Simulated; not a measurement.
## Molecular dynamics of Si2NH8Cl (part 2 of 4)

Continued. System: Si2NH8Cl. Method: UKS PBE0/STO-3G. It belongs to a series of runs on one base structure; here: dynamics from the start.

Geometry of the input (Å):
```
Si -1.1625  0.1571  0.3933
N  0.3308  -1.2489  0.9666
H  -1.4797  0.2351  1.8213
H  -1.9981  1.2887  -0.0947
Cl -2.1450  -1.3699  -0.5370
H  0.9669  -0.5769  0.0045
Si 0.8441  0.9848  -1.0288
H  0.1880  -2.2315  0.7636
H  0.8080  -1.1619  1.8571
H  0.7458  0.5895  -2.4352
H  2.2942  0.9060  -0.7320
H  0.6075  2.4278  -0.9787
```

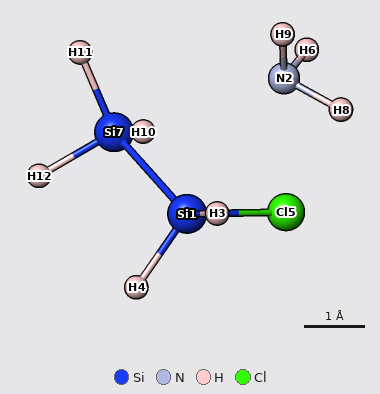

The geometry at step 123 of the log (ball-and-stick view, seen at a tilt; atoms are numbered from 1 in the order of the input).

### The program's output, continued
```
md step    91: t =    45.50 fs  T =  1917.9 K  F+E_penalty+E_count = -29546.78074649 eV  E_kin = 2.479055 eV  conserved = -29544.30169198 eV  (24 SCF iters)
md step    92: t =    46.00 fs  T =  2066.5 K  F+E_penalty+E_count = -29546.98339988 eV  E_kin = 2.671124 eV  conserved = -29544.31227626 eV  (26 SCF iters)
md step    93: t =    46.50 fs  T =  2232.4 K  F+E_penalty+E_count = -29547.20567779 eV  E_kin = 2.885583 eV  conserved = -29544.32009522 eV  (25 SCF iters)
md step    94: t =    47.00 fs  T =  2318.2 K  F+E_penalty+E_count = -29547.31709004 eV  E_kin = 2.996555 eV  conserved = -29544.32053505 eV  (26 SCF iters)
md step    95: t =    47.50 fs  T =  2301.9 K  F+E_penalty+E_count = -29547.29201734 eV  E_kin = 2.975459 eV  conserved = -29544.31655792 eV  (26 SCF iters)
md step    96: t =    48.00 fs  T =  2216.0 K  F+E_penalty+E_count = -29547.17645532 eV  E_kin = 2.864362 eV  conserved = -29544.31209298 eV  (26 SCF iters)
md step    97: t =    48.50 fs  T =  2106.1 K  F+E_penalty+E_count = -29547.03145507 eV  E_kin = 2.722332 eV  conserved = -29544.30912289 eV  (23 SCF iters)
md step    98: t =    49.00 fs  T =  2006.0 K  F+E_penalty+E_count = -29546.90089029 eV  E_kin = 2.592966 eV  conserved = -29544.30792395 eV  (27 SCF iters)
md step    99: t =    49.50 fs  T =  1931.9 K  F+E_penalty+E_count = -29546.80493071 eV  E_kin = 2.497127 eV  conserved = -29544.30780406 eV  (27 SCF iters)
md step   100: t =    50.00 fs  T =  1888.9 K  F+E_penalty+E_count = -29546.74923849 eV  E_kin = 2.441623 eV  conserved = -29544.30761567 eV  (26 SCF iters)
md step   101: t =    50.50 fs  T =  1883.6 K  F+E_penalty+E_count = -29546.74125008 eV  E_kin = 2.434794 eV  conserved = -29544.30645581 eV  (26 SCF iters)
md step   102: t =    51.00 fs  T =  1931.6 K  F+E_penalty+E_count = -29546.80173696 eV  E_kin = 2.496787 eV  conserved = -29544.30495043 eV  (26 SCF iters)
md step   103: t =    51.50 fs  T =  2048.0 K  F+E_penalty+E_count = -29546.95318316 eV  E_kin = 2.647201 eV  conserved = -29544.30598189 eV  (26 SCF iters)
md step   104: t =    52.00 fs  T =  2216.9 K  F+E_penalty+E_count = -29547.17794186 eV  E_kin = 2.865520 eV  conserved = -29544.31242166 eV  (25 SCF iters)
md step   105: t =    52.50 fs  T =  2365.7 K  F+E_penalty+E_count = -29547.38087232 eV  E_kin = 3.057908 eV  conserved = -29544.32296451 eV  (25 SCF iters)
md step   106: t =    53.00 fs  T =  2384.9 K  F+E_penalty+E_count = -29547.41384903 eV  E_kin = 3.082769 eV  conserved = -29544.33108022 eV  (25 SCF iters)
md step   107: t =    53.50 fs  T =  2202.7 K  F+E_penalty+E_count = -29547.17555553 eV  E_kin = 2.847213 eV  conserved = -29544.32834296 eV  (24 SCF iters)
md step   108: t =    54.00 fs  T =  1872.3 K  F+E_penalty+E_count = -29546.73222019 eV  E_kin = 2.420104 eV  conserved = -29544.31211626 eV  (22 SCF iters)
md step   109: t =    54.50 fs  T =  1581.2 K  F+E_penalty+E_count = -29546.33898586 eV  E_kin = 2.043862 eV  conserved = -29544.29512358 eV  (24 SCF iters)
md step   110: t =    55.00 fs  T =  1508.2 K  F+E_penalty+E_count = -29546.24549524 eV  E_kin = 1.949522 eV  conserved = -29544.29597306 eV  (24 SCF iters)
md step   111: t =    55.50 fs  T =  1647.2 K  F+E_penalty+E_count = -29546.44105848 eV  E_kin = 2.129202 eV  conserved = -29544.31185669 eV  (25 SCF iters)
md step   112: t =    56.00 fs  T =  1829.9 K  F+E_penalty+E_count = -29546.68955133 eV  E_kin = 2.365356 eV  conserved = -29544.32419559 eV  (26 SCF iters)
md step   113: t =    56.50 fs  T =  1903.1 K  F+E_penalty+E_count = -29546.78539452 eV  E_kin = 2.459986 eV  conserved = -29544.32540887 eV  (26 SCF iters)
md step   114: t =    57.00 fs  T =  1826.3 K  F+E_penalty+E_count = -29546.68065675 eV  E_kin = 2.360640 eV  conserved = -29544.32001642 eV  (26 SCF iters)
md step   115: t =    57.50 fs  T =  1642.1 K  F+E_penalty+E_count = -29546.43616921 eV  E_kin = 2.122612 eV  conserved = -29544.31355723 eV  (26 SCF iters)
md step   116: t =    58.00 fs  T =  1418.0 K  F+E_penalty+E_count = -29546.14125663 eV  E_kin = 1.832848 eV  conserved = -29544.30840836 eV  (23 SCF iters)
md step   117: t =    58.50 fs  T =  1213.4 K  F+E_penalty+E_count = -29545.87317295 eV  E_kin = 1.568429 eV  conserved = -29544.30474347 eV  (26 SCF iters)
md step   118: t =    59.00 fs  T =  1073.3 K  F+E_penalty+E_count = -29545.68956442 eV  E_kin = 1.387335 eV  conserved = -29544.30222929 eV  (27 SCF iters)
md step   119: t =    59.50 fs  T =  1028.3 K  F+E_penalty+E_count = -29545.63027201 eV  E_kin = 1.329233 eV  conserved = -29544.30103934 eV  (27 SCF iters)
md step   120: t =    60.00 fs  T =  1091.9 K  F+E_penalty+E_count = -29545.71333119 eV  E_kin = 1.411424 eV  conserved = -29544.30190716 eV  (27 SCF iters)
md step   121: t =    60.50 fs  T =  1252.3 K  F+E_penalty+E_count = -29545.92415199 eV  E_kin = 1.618717 eV  conserved = -29544.30543500 eV  (26 SCF iters)
md step   122: t =    61.00 fs  T =  1466.8 K  F+E_penalty+E_count = -29546.20750214 eV  E_kin = 1.896044 eV  conserved = -29544.31145841 eV  (26 SCF iters)
md step   123: t =    61.50 fs  T =  1665.3 K  F+E_penalty+E_count = -29546.47144004 eV  E_kin = 2.152506 eV  conserved = -29544.31893435 eV  (26 SCF iters)
md step   124: t =    62.00 fs  T =  1763.9 K  F+E_penalty+E_count = -29546.60574249 eV  E_kin = 2.280043 eV  conserved = -29544.32569946 eV  (26 SCF iters)
md step   125: t =    62.50 fs  T =  1694.7 K  F+E_penalty+E_count = -29546.51843327 eV  E_kin = 2.190607 eV  conserved = -29544.32782584 eV  (26 SCF iters)
md step   126: t =    63.00 fs  T =  1451.1 K  F+E_penalty+E_count = -29546.19637323 eV  E_kin = 1.875683 eV  conserved = -29544.32068981 eV  (26 SCF iters)
md step   127: t =    63.50 fs  T =  1131.0 K  F+E_penalty+E_count = -29545.76693944 eV  E_kin = 1.461936 eV  conserved = -29544.30500304 eV  (26 SCF iters)
md step   128: t =    64.00 fs  T =   913.3 K  F+E_penalty+E_count = -29545.47317260 eV  E_kin = 1.180534 eV  conserved = -29544.29263832 eV  (26 SCF iters)
md step   129: t =    64.50 fs  T =   929.9 K  F+E_penalty+E_count = -29545.49803977 eV  E_kin = 1.201953 eV  conserved = -29544.29608675 eV  (26 SCF iters)
md step   130: t =    65.00 fs  T =  1147.0 K  F+E_penalty+E_count = -29545.79310456 eV  E_kin = 1.482586 eV  conserved = -29544.31051844 eV  (26 SCF iters)
md step   131: t =    65.50 fs  T =  1408.1 K  F+E_penalty+E_count = -29546.14167242 eV  E_kin = 1.820113 eV  conserved = -29544.32155897 eV  (26 SCF iters)
md step   132: t =    66.00 fs  T =  1575.8 K  F+E_penalty+E_count = -29546.36044665 eV  E_kin = 2.036823 eV  conserved = -29544.32362405 eV  (26 SCF iters)
md step   133: t =    66.50 fs  T =  1605.1 K  F+E_penalty+E_count = -29546.39459880 eV  E_kin = 2.074741 eV  conserved = -29544.31985809 eV  (26 SCF iters)
md step   134: t =    67.00 fs  T =  1524.1 K  F+E_penalty+E_count = -29546.28443841 eV  E_kin = 1.970085 eV  conserved = -29544.31435320 eV  (23 SCF iters)
md step   135: t =    67.50 fs  T =  1390.1 K  F+E_penalty+E_count = -29546.10602165 eV  E_kin = 1.796790 eV  conserved = -29544.30923126 eV  (27 SCF iters)
md step   136: t =    68.00 fs  T =  1261.2 K  F+E_penalty+E_count = -29545.93552168 eV  E_kin = 1.630266 eV  conserved = -29544.30525611 eV  (26 SCF iters)
md step   137: t =    68.50 fs  T =  1184.6 K  F+E_penalty+E_count = -29545.83402499 eV  E_kin = 1.531255 eV  conserved = -29544.30277026 eV  (27 SCF iters)
md step   138: t =    69.00 fs  T =  1190.1 K  F+E_penalty+E_count = -29545.84029804 eV  E_kin = 1.538326 eV  conserved = -29544.30197196 eV  (26 SCF iters)
md step   139: t =    69.50 fs  T =  1287.4 K  F+E_penalty+E_count = -29545.96694825 eV  E_kin = 1.664103 eV  conserved = -29544.30284490 eV  (27 SCF iters)
md step   140: t =    70.00 fs  T =  1466.2 K  F+E_penalty+E_count = -29546.20043745 eV  E_kin = 1.895235 eV  conserved = -29544.30520276 eV  (26 SCF iters)
md step   141: t =    70.50 fs  T =  1698.1 K  F+E_penalty+E_count = -29546.50391465 eV  E_kin = 2.194952 eV  conserved = -29544.30896309 eV  (27 SCF iters)
md step   142: t =    71.00 fs  T =  1938.1 K  F+E_penalty+E_count = -29546.81938239 eV  E_kin = 2.505184 eV  conserved = -29544.31419792 eV  (26 SCF iters)
md step   143: t =    71.50 fs  T =  2126.3 K  F+E_penalty+E_count = -29547.06898284 eV  E_kin = 2.748433 eV  conserved = -29544.32055009 eV  (26 SCF iters)
md step   144: t =    72.00 fs  T =  2195.7 K  F+E_penalty+E_count = -29547.16415213 eV  E_kin = 2.838103 eV  conserved = -29544.32604866 eV  (26 SCF iters)
md step   145: t =    72.50 fs  T =  2099.2 K  F+E_penalty+E_count = -29547.03956576 eV  E_kin = 2.713404 eV  conserved = -29544.32616194 eV  (25 SCF iters)
md step   146: t =    73.00 fs  T =  1860.0 K  F+E_penalty+E_count = -29546.72050506 eV  E_kin = 2.404237 eV  conserved = -29544.31626772 eV  (25 SCF iters)
md step   147: t =    73.50 fs  T =  1608.7 K  F+E_penalty+E_count = -29546.37931112 eV  E_kin = 2.079341 eV  conserved = -29544.29996971 eV  (22 SCF iters)
md step   148: t =    74.00 fs  T =  1526.0 K  F+E_penalty+E_count = -29546.26533805 eV  E_kin = 1.972481 eV  conserved = -29544.29285697 eV  (23 SCF iters)
md step   149: t =    74.50 fs  T =  1684.0 K  F+E_penalty+E_count = -29546.48105914 eV  E_kin = 2.176762 eV  conserved = -29544.30429739 eV  (24 SCF iters)
these checks for a lower state are left out or cut short: starts, cluster_reference, orbital_swaps, neighbouring_geometries, increment
529 factors; integrals over basis functions are off by at most 2.0e-5 eV
mean field evaluation 1152: about -29546.8581 eV, gradient 2.0e-5 eV
mean field -29546.85805470 eV, -1085.8270059307 hartree, gradient 2.0e-5 eV, S^2 0.000000; 0 other end points of the search recorded, 0 dependent functions left out
the calculation of the forces begins
reference -29546.85807481 eV, -1085.8270066694 hartree; 30, 30 occupied and 10, 10 virtual orbitals, 529 factors
529 factors; integrals over basis functions are off by at most 2.0e-5 eV
mean field -29546.85805470 eV, -1085.8270059307 hartree, gradient 2.0e-5 eV, S^2 0.000000; 1 other end points of the search recorded, 0 dependent functions left out
the calculation of the forces begins
reference -29546.85807481 eV, -1085.8270066694 hartree; 30, 30 occupied and 10, 10 virtual orbitals, 529 factors
md step   150: t =    75.00 fs  T =  1962.2 K  F+E_penalty+E_count = -29546.85805470 eV  E_kin = 2.536398 eV  conserved = -29544.32165659 eV  (22 SCF iters)
```

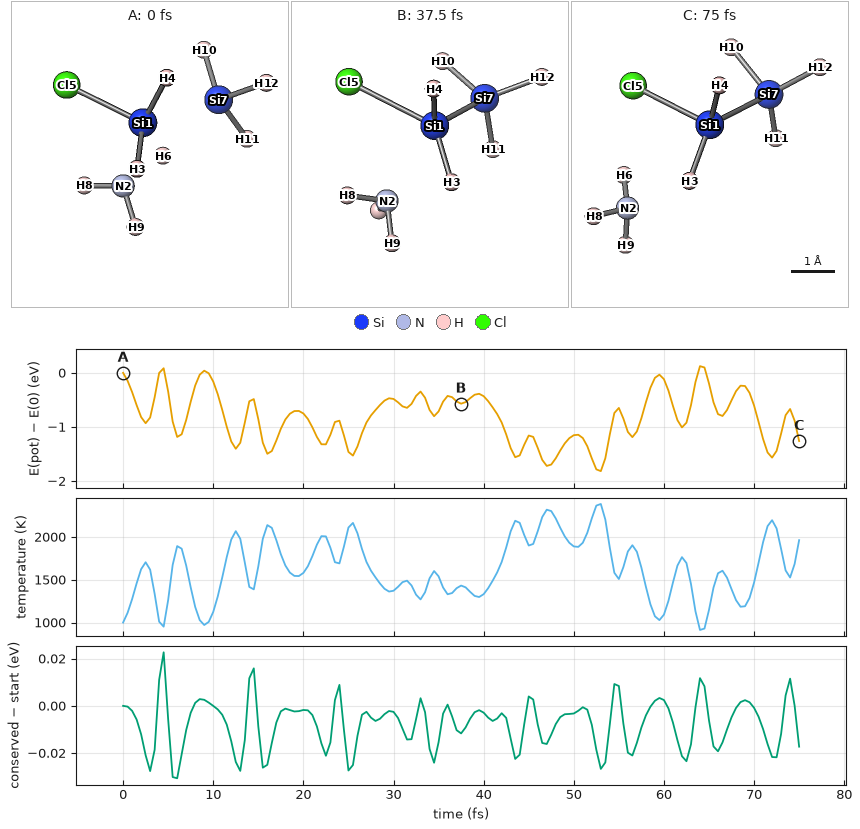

Frames of the molecular dynamics (ball-and-stick, seen at a tilt) above the curves, on which the letters mark them. The trajectory kept here has 151 frames over 75 fs. The temperature starts at 1000 K, ranges from 913 to 2385 K and averages 1687 K over the second half. The potential energy ends 1.261 eV below its first value. The conserved quantity stays within 0.053 eV. After an unweighted best fit of the last frame on the first, the root-mean-square displacement is 0.81 Å, and H6 has moved furthest (1.46 Å).

```
Total energy: -29546.85807481 eV, -1085.8270066694 hartree
Atom 0 at    -1.220584     0.557169     0.397539 Å, force     0.165179    -0.296497    -2.226846 eV/Å
Atom 1 at     0.298821    -2.147404     1.481509 Å, force     2.381027     4.053885    -2.775063 eV/Å
Atom 2 at    -1.185983     0.181566     1.832902 Å, force     0.322642     0.606871    -0.787977 eV/Å
Atom 3 at    -2.472744     1.346011     0.109442 Å, force     1.221278    -0.373216     0.494518 eV/Å
Atom 4 at    -1.778398    -1.292909    -0.580855 Å, force    -0.210609     0.343070     0.376437 eV/Å
Atom 5 at     0.459573    -2.435485     0.476103 Å, force    -0.740650    -0.588457     1.075765 eV/Å
Atom 6 at     0.536890     1.088031    -1.276495 Å, force    -1.586590    -2.092597     1.317235 eV/Å
Atom 7 at    -0.334327    -2.678336     1.968151 Å, force    -5.141174    -3.115816     0.993478 eV/Å
Atom 8 at     1.064409    -2.490350     2.012711 Å, force     3.694298    -0.368372     0.821519 eV/Å
Atom 9 at     0.035596     0.207219    -2.379490 Å, force     0.685604     0.754203     0.875228 eV/Å
Atom 10 at     1.924653     0.670361    -0.894700 Å, force    -1.152507     0.644235    -0.287984 eV/Å
Atom 11 at     0.370760     2.430612    -1.748800 Å, force     0.361502     0.432690     0.123689 eV/Å
Dipole moment:     0.497378     0.299912     0.289943 e Å
```

### Trajectory as extended XYZ (Å, eV, eV/Å), 38 of the 151 frames kept, from step=0 to step=150
```
12
Properties=species:S:1:pos:R:3:forces:R:3 step=0 time_fs=0.0 energy=-29545.59697 temperature=1000.0
Si   -1.1625    0.1571    0.3933    1.4980   2.3264   0.3004
N     0.3308   -1.2489    0.9666    1.1142   4.6986  -5.3155
H    -1.4797    0.2351    1.8213    0.1518   0.1042  -0.2741
H    -1.9981    1.2887   -0.0947    0.4147  -0.4653   0.0832
Cl   -2.1450   -1.3699   -0.5370   -1.0202  -1.5775  -0.8450
H     0.9669   -0.5769    0.0045   -1.7686  -3.0546   3.8673
Si    0.8441    0.9848   -1.0288   -0.6538   0.3329   0.4149
H     0.1880   -2.2315    0.7636   -0.0810  -2.0436  -0.3567
H     0.8080   -1.1619    1.8571    1.0366   0.0608   1.7264
H     0.7458    0.5895   -2.4352   -0.0976   0.0886   0.4860
H     2.2942    0.9060   -0.7320   -0.6310  -0.0934  -0.0170
H     0.6075    2.4278   -0.9787    0.0369  -0.3771  -0.0698
12
Properties=species:S:1:pos:R:3:forces:R:3 step=4 time_fs=2.0 energy=-29546.41490 temperature=1623.5
Si   -1.1529    0.1662    0.4202    1.3502   1.7209  -0.5576
N     0.3331   -1.2393    0.9614    0.1898   1.3168  -2.2016
H    -1.4938    0.3068    1.8309    0.5403  -0.3047   0.0475
H    -2.0549    1.1974   -0.0196   -0.0480   0.5333  -0.5110
Cl   -2.1425   -1.3716   -0.5545   -0.6128  -1.2577  -0.4386
H     0.8907   -0.6994    0.1204   -0.2575  -2.2466   2.7485
Si    0.8379    0.9821   -1.0423   -0.8656  -1.5528   0.4235
H     0.1876   -2.2629    0.8188    0.0544  -0.2468  -0.5173
H     0.7380   -1.1623    1.9153    0.7536   0.4657   0.1907
H     0.7520    0.5576   -2.4627   -0.1330   0.3099   0.9351
H     2.2816    0.9395   -0.7382   -0.6164  -0.4396   0.1510
H     0.6161    2.3494   -0.9443   -0.3549   1.7017  -0.2704
12
Properties=species:S:1:pos:R:3:forces:R:3 step=8 time_fs=4.0 energy=-29545.59856 temperature=1009.8
Si   -1.1415    0.1778    0.4463    1.2985   1.3324  -1.6198
N     0.3341   -1.2275    0.9530   -7.8367  -7.6362  11.7624
H    -1.4875    0.3672    1.8423    0.8372  -0.5897   0.3745
H    -2.1130    1.1251    0.0367   -0.3153   1.0651  -0.8255
Cl   -2.1406   -1.3747   -0.5726   -0.2077  -0.9613  -0.0440
H     0.8291   -0.8859    0.3047    8.4659   4.2014  -8.5618
Si    0.8304    0.9774   -1.0551   -1.6248  -1.6212   1.1044
H     0.1890   -2.3027    0.8547    0.1217   2.0055  -0.4141
H     0.6957   -1.1459    1.9779    0.0160   0.5031  -2.2977
H     0.7531    0.5369   -2.4567   -0.1969   0.2747   0.6309
H     2.2470    0.9565   -0.7385   -0.1146  -0.6748   0.3399
H     0.6121    2.3309   -0.9202   -0.4431   2.1009  -0.4491
12
Properties=species:S:1:pos:R:3:forces:R:3 step=12 time_fs=6.0 energy=-29546.78205 temperature=1893.1
Si   -1.1283    0.1911    0.4703    0.6420   1.1953  -2.5579
N     0.3184   -1.2318    0.9690   -0.8061  -1.4834   1.3033
H    -1.4498    0.4058    1.8673    0.9182  -0.6566   0.4404
H    -2.1804    1.0908    0.0632    0.2281   0.7682  -0.5964
Cl   -2.1389   -1.3789   -0.5907    0.1321  -0.6487   0.3011
H     1.0212   -0.9665    0.2582    1.1620   0.0554   0.2237
Si    0.8207    0.9708   -1.0664   -2.5917   0.6241   2.2301
H     0.1931   -2.2790    0.8756   -0.3522   0.3317  -0.1023
H     0.6583   -1.1114    1.9662    0.5138   0.2308  -0.7322
H     0.7467    0.5259   -2.4285   -0.2313   0.0234  -0.2492
H     2.2084    0.9483   -0.7261    0.4749  -0.6947   0.4336
H     0.5925    2.3853   -0.9135   -0.0898   0.2545  -0.6942
12
Properties=species:S:1:pos:R:3:forces:R:3 step=16 time_fs=8.0 energy=-29545.83045 temperature=1181.6
Si   -1.1143    0.2062    0.4907   -0.1936   1.2755  -3.3061
N     0.2986   -1.2416    0.9912    4.3784   2.1481  -5.4279
H    -1.3775    0.4196    1.9080    0.8098  -0.5738   0.1596
H    -2.2384    1.0852    0.0678    0.9969   0.2165  -0.0515
Cl   -2.1372   -1.3838   -0.6084    0.4066  -0.3340   0.6029
H     1.2842   -1.0228    0.1790   -4.4359  -0.9113   4.1849
Si    0.8075    0.9649   -1.0746   -2.9306   2.3731   3.1753
H     0.1842   -2.2456    0.8919   -0.7145  -2.1797   0.0816
H     0.6411   -1.0670    1.9305    1.1561   0.1348   1.9325
H     0.7315    0.5159   -2.4091   -0.2207  -0.2274  -0.9062
H     2.1860    0.9140   -0.6977    0.4695  -0.5879   0.3454
H     0.5695    2.4507   -0.9330    0.2781  -1.3338  -0.7906
```

Timing: the PBE0/STO-3G dynamics run behind this (12 atoms in its input) needed 7.8 min (wall time) on one thread of Intel Xeon at 2.6 GHz (Ice Lake), with a peak memory of 0.17 GiB. Command: `dft run input.yaml --threads 1 --pin off --max-ram 2048MiB --backend cpu --events-out ev --progress --plain --runs-dir out`. The host was shared, and the program was a development build.
